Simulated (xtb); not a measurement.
## Run report: CH₅PSSi, property calculation

The run: property calculation of CH₅PSSi, SMILES P[SiH]1CS1. Method and program: GFN1-xTB, GBSA solvent ether (xtb 6.7.1).

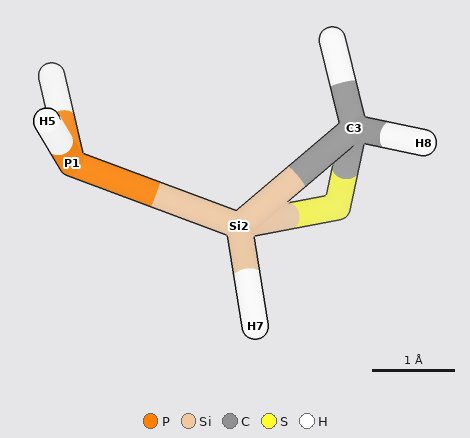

The structure as given in the input (stick view, seen at a tilt; atoms are numbered from 1 in the order of the input).

### Input file
```python
import subprocess
from rdkit import Chem
from rdkit.Chem import AllChem

m = Chem.AddHs(Chem.MolFromSmiles("P[SiH]1CS1"))
AllChem.EmbedMolecule(m, randomSeed=581)
Chem.MolToXYZFile(m, "conf.xyz")
run = subprocess.run(["xtb", "conf.xyz", "--norestart", "--dipole", "--gfn", "1", "--fod", "-I", "xtb.inp", "--gbsa", "ether", "reference"], capture_output=True, text=True)
print(run.stdout)
```

### File xtb.inp
```
$gbsa
   gbsagrid=extreme
$end
```

### File conf.xyz
```
9

P      1.960402   -0.284467    0.240624
Si    -0.121112   -0.790873   -0.180028
C     -1.419987    0.532879   -0.060917
S     -1.627691   -0.623235    1.306201
H      2.582849    0.341731   -0.908745
H      2.108878    0.621670    1.365494
H     -0.274666   -1.884583   -1.138731
H     -2.122128    0.543514   -0.904042
H     -1.086544    1.543365    0.280143
```

Launch command:
```bash
python calc.py
```

### What the program printed
```
* xtb version 6.7.1
   ID    Z sym.   atoms
    1   15 P      1
    2   14 Si     2
    3    6 C      3
    4   16 S      4
    5    1 H      5-9

           -------------------------------------------------
          |                Calculation Setup                |
           -------------------------------------------------

          program call               : xtb conf.xyz --norestart --dipole --gfn 1 --fod -I xtb.inp --gbsa ether reference
          coordinate file            : conf.xyz
          omp threads                :                     1

           -------------------------------------------------
          |                 G F N 1 - x T B                 |
           -------------------------------------------------

      * Hamiltonian:
        H0-scaling (s, p, d)           1.850000    2.250000    2.000000
        zeta-weighting                 0.000000
      * Dispersion:
        s8                             2.400000
        a1                             0.630000
        a2                             5.000000
        s9                             0.000000
      * Repulsion:
        kExp                           1.500000
        rExp                           1.000000
      * Coulomb:
        alpha                          2.000000
        third order                    atomic
        anisotropic                    false
      * Halogen bond correction:
        rad-scale                      1.300000
        damping                        0.440000

      * Solvation model:               GBSA
        Solvent                        ether
        Parameter file                 internal GFN1-xTB/GBSA
        Dielectric constant                7.3000E+00
        Reference state                gsolv=reference [X=1]
        Free energy shift                  2.2833E-03 Eh       1.4328E+00 kcal/mol
        Temperature                        2.9815E+02 K
        Density                            7.1300E-01 kg/L
        Solvent mass                       7.4120E+01 g/mol
        Interaction kernel             Still
        Born radius scaling (c1)           1.5964E+00
        Born radii integrator          GBOBC
        Born offset                        2.2998E-02 a0       4.3459E-02 AA
        H-bond correction              true
        Ion screening                  false
        Surface tension                    1.0000E-05 Eh       1.5569E+01 dyn/cm
        Grid points                              5810 per atom

          ...................................................
          :                      SETUP                      :
          :.................................................:
          :  # basis functions                  44          :
          :  # atomic orbitals                  41          :
          :  # shells                           21          :
          :  # electrons                        24          :
          :  # halogen bonds                     0          :
          :  max. iterations                   250          :
          :  Hamiltonian                  GFN1-xTB          :
          :  restarted?                      false          :
          :  GBSA solvation                   true          :
          :  PC potential                    false          :
          :  electronic temp.         5000.0000000     K    :
          :  accuracy                    1.0000000          :
          :  -> integral cutoff          0.2500000E+02      :
          :  -> integral neglect         0.1000000E-07      :
          :  -> SCF convergence          0.1000000E-05 Eh   :
          :  -> wf. convergence          0.2000000E-04 e    :
          :  Broyden damping             0.4000000          :
          :  net charge                          0          :
          :  unpaired electrons                  0          :
          ...................................................

 iter      E             dE          RMSdq      gap      omega  full diag
   1    -13.0476303 -0.130476E+02  0.637E+00    3.68       0.0  T
   2    -13.0647601 -0.171298E-01  0.397E+00    3.97       1.0  T
   3    -13.0295549  0.352052E-01  0.188E+00    3.43       1.0  T
   4    -13.0754439 -0.458890E-01  0.149E-01    3.98       1.0  T
   5    -13.0755806 -0.136742E-03  0.590E-02    3.95       1.0  T
   6    -13.0756127 -0.320104E-04  0.179E-02    3.95       1.9  T
   7    -13.0756139 -0.121889E-05  0.491E-03    3.96       6.8  T
   8    -13.0756139 -0.522401E-07  0.129E-03    3.96      25.9  T
   9    -13.0756139 -0.387508E-08  0.416E-04    3.96      80.2  T
  10    -13.0756139 -0.141178E-08  0.730E-05    3.96     456.7  T
  11    -13.0756139 -0.343174E-10  0.174E-05    3.96    1919.4  T

   *** convergence criteria satisfied after 11 iterations ***

         #    Occupation            Energy/Eh            Energy/eV
      -------------------------------------------------------------
         1        2.0000           -0.8385021             -22.8168
       ...           ...                  ...                  ...
         6        2.0000           -0.5033077             -13.6957
         7        2.0000           -0.4844453             -13.1824
         8        1.9999           -0.4584140             -12.4741
         9        1.9999           -0.4547218             -12.3736
        10        1.9970           -0.4006344             -10.9018
        11        1.9951           -0.3929401             -10.6924
        12        1.9820           -0.3723149             -10.1312 (HOMO)
        13        0.0223           -0.2268938              -6.1741 (LUMO)
        14        0.0028           -0.1939225              -5.2769
        15        0.0007           -0.1715440              -4.6680
        16        0.0003           -0.1572920              -4.2801
        17        0.0001           -0.1393374              -3.7916
       ...           ...                  ...                  ...
        41                          1.6273361              44.2821
      -------------------------------------------------------------
                  HL-Gap            0.1454212 Eh            3.9571 eV
             Fermi-level           -0.2978983 Eh           -8.1062 eV

 SCC (total)                   0 d,  0 h,  0 min,  0.009 sec
 SCC setup                      ...        0 min,  0.001 sec ( 11.460%)
 Dispersion                     ...        0 min,  0.000 sec (  0.328%)
 classical contributions        ...        0 min,  0.000 sec (  0.141%)
 integral evaluation            ...        0 min,  0.002 sec ( 21.605%)
 iterations                     ...        0 min,  0.003 sec ( 29.327%)
 molecular gradient             ...        0 min,  0.003 sec ( 35.667%)
 printout                       ...        0 min,  0.000 sec (  1.363%)

         :::::::::::::::::::::::::::::::::::::::::::::::::::::
         ::                     SUMMARY                     ::
         :::::::::::::::::::::::::::::::::::::::::::::::::::::
         :: total energy             -12.981115436388 Eh    ::
         :: total w/o Gsasa/hb       -12.972476650952 Eh    ::
         :: gradient norm              0.086355566279 Eh/a0 ::
         :: HOMO-LUMO gap              3.957111581999 eV    ::
         ::.................................................::
         :: SCC energy               -13.075613934228 Eh    ::
         :: -> electrostatic           0.005636246053 Eh    ::
         :: -> Gsolv                  -0.009925728387 Eh    ::
         ::    -> Gelec               -0.001286942950 Eh    ::
         ::    -> Gsasa               -0.010491827699 Eh    ::
         ::    -> Ghb                 -0.000430267318 Eh    ::
         ::    -> Gshift               0.002283309581 Eh    ::
         :: repulsion energy           0.098304367896 Eh    ::
         :: dispersion energy         -0.003805870056 Eh    ::
         :: halogen bond corr.         0.000000000000 Eh    ::
         :: add. restraining           0.000000000000 Eh    ::
         :: total charge               0.000000000020 e     ::
         :::::::::::::::::::::::::::::::::::::::::::::::::::::

           -------------------------------------------------
          |                Property Printout                |
           -------------------------------------------------

    * Orbital Energies and Occupations

         #    Occupation            Energy/Eh            Energy/eV
      -------------------------------------------------------------
         1        2.0000           -0.8385021             -22.8168
         2        2.0000           -0.7272858             -19.7905
         3        2.0000           -0.6117084             -16.6454
         4        2.0000           -0.5708734             -15.5343
         5        2.0000           -0.5175257             -14.0826
         6        2.0000           -0.5033077             -13.6957
         7        2.0000           -0.4844453             -13.1824
         8        1.9999           -0.4584140             -12.4741
         9        1.9999           -0.4547218             -12.3736
        10        1.9970           -0.4006344             -10.9018
        11        1.9951           -0.3929401             -10.6924
        12        1.9820           -0.3723149             -10.1312 (HOMO)
        13        0.0223           -0.2268938              -6.1741 (LUMO)
        14        0.0028           -0.1939225              -5.2769
        15        0.0007           -0.1715440              -4.6680
        16        0.0003           -0.1572920              -4.2801
        17        0.0001           -0.1393374              -3.7916
        18        0.0000           -0.1098028              -2.9879
        19        0.0000           -0.0928450              -2.5264
        20        0.0000           -0.0827289              -2.2512
        21        0.0000           -0.0694424              -1.8896
        22        0.0000           -0.0600617              -1.6344
        23        0.0000           -0.0506099              -1.3772
       ...           ...                  ...                  ...
        41                          1.6273361              44.2821
      -------------------------------------------------------------
                  HL-Gap            0.1454212 Eh            3.9571 eV
             Fermi-level           -0.2978983 Eh           -8.1062 eV

  Mulliken/CM5 charges         n(s)   n(p)   n(d)
     1P    -0.09387 -0.23954   1.710  3.321  0.063
     2Si    0.22373  0.05758   1.221  1.766  0.790
     3C    -0.09276 -0.13572   1.003  3.090  0.000
     4S    -0.16683 -0.16054   1.902  4.272 -0.007
     5H     0.05531  0.13080   0.945  0.000  0.000
     6H     0.05788  0.13284   0.942  0.000  0.000
     7H    -0.04438  0.04249   1.044  0.000  0.000
     8H     0.03375  0.09029   0.966  0.000  0.000
     9H     0.02717  0.08179   0.973  0.000  0.000

NFOD :     0.0524

 Loewdin FODpop      n(s)   n(p)   n(d)
     1P     0.0170   0.000  0.011  0.006
     2Si    0.0179   0.000  0.011  0.007
     3C     0.0058   0.000  0.006  0.000
     4S     0.0087   0.000  0.008  0.001
     5H     0.0014   0.001  0.000  0.000
     6H     0.0006   0.001  0.000  0.000
     7H     0.0003   0.000  0.000  0.000
     8H     0.0004   0.000  0.000  0.000
     9H     0.0003   0.000  0.000  0.000

Wiberg/Mayer (AO) data.
largest (>0.10) Wiberg bond orders for each atom

 ---------------------------------------------------------------------------
     #   Z sym  total        # sym  WBO       # sym  WBO       # sym  WBO
 ---------------------------------------------------------------------------
     1  15 P    3.139 --     2 Si   1.195     6 H    0.906     5 H    0.904
     2  14 Si   4.631 --     4 S    1.327     1 P    1.195     3 C    1.004
                             7 H    0.908
     3   6 C    3.886 --     2 Si   1.004     9 H    0.954     8 H    0.954
                             4 S    0.898
     4  16 S    2.326 --     2 Si   1.327     3 C    0.898
     5   1 H    0.995 --     1 P    0.904
     6   1 H    0.998 --     1 P    0.906
     7   1 H    0.995 --     2 Si   0.908
     8   1 H    1.009 --     3 C    0.954
     9   1 H    1.016 --     3 C    0.954
 ---------------------------------------------------------------------------

Topologies differ in total number of bonds
Writing topology from bond orders to xtbtopo.mol

 dipole moment from electron density (au)
     X       Y       Z
   0.5565   0.3281  -0.7923  total (Debye):    2.598

 cube_pthr     :   0.050
 cube_step     :   0.400
 cube_boundoffset     :   3.000
 non-zero P (%):   0.000   nmat:       0
 Grid Boundaries (x y z) :
   7.8808772312497801        5.9165371603248262        5.5804096848124640
  -7.0102407213885263       -6.5613457291155637       -5.1518897196151592
 Total # of points       32832
 writing fod.cub
 N    (numint) :  0.000
cpu  time for cube

           -------------------------------------------------
          | TOTAL ENERGY              -12.981115436388 Eh   |
          | GRADIENT NORM               0.086355566279 Eh/α |
          | HOMO-LUMO GAP               3.957111581999 eV   |
           -------------------------------------------------

------------------------------------------------------------------------
------------------------------------------------------------------------
 total:
 *  cpu-time:     0 d,  0 h,  0 min,  0.031 sec
 * ratio c/w:     1.000 speedup
 SCF:
 *  cpu-time:     0 d,  0 h,  0 min,  0.009 sec
 * ratio c/w:     1.000 speedup
```

### File fod
```
0.01695936
    0.01790405
    0.00582252
    0.00870498
    0.00144526
    0.00059386
    0.00026992
    0.00041876
    0.00028641
```

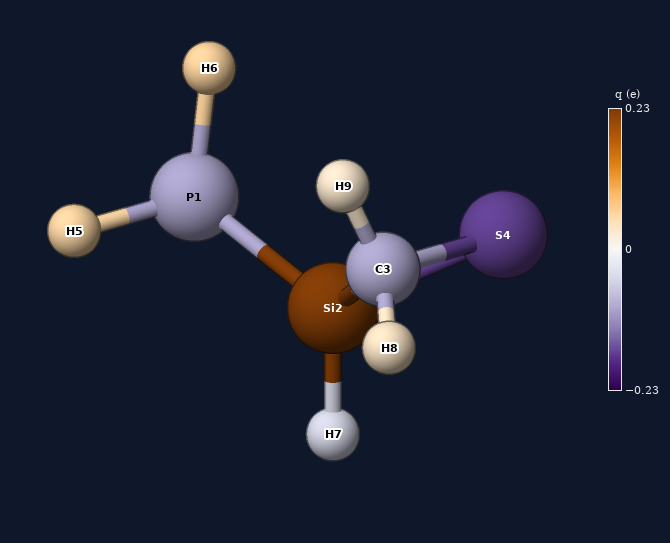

Mulliken charges, as the colour of each atom (ball-and-stick view, seen at a tilt; atoms are numbered from 1 in the order of the input). By element: P −0.09, Si +0.22, C −0.09, S −0.17 and H −0.04 to +0.06 e.

### Results in brief

```json
{"quantity": "outcome", "value": "converged"}
{"quantity": "electrons treated", "value": "24"}
{"quantity": "total energy", "value": "−12.981115 hartree"}
{"quantity": "dispersion energy", "value": "−0.003806 hartree"}
{"quantity": "solvation energy", "value": "−0.009926 hartree"}
{"quantity": "basis functions", "value": "44"}
{"quantity": "HOMO", "value": "−10.13 eV"}
{"quantity": "LUMO", "value": "−6.17 eV"}
{"quantity": "dipole moment", "value": "2.60 D"}
{"quantity": "hardware", "value": "1 thread of AMD EPYC (Zen 5), 16 GiB of memory available, shared host"}
{"quantity": "peak memory", "value": "0.08 GiB"}
```

### Notes

Settings chosen away from the usual ones: method = gfn1-xtb; task = fod; x = {"surface_grid": "extreme"}; partner = base; sm = GBSA; solvent = ether.
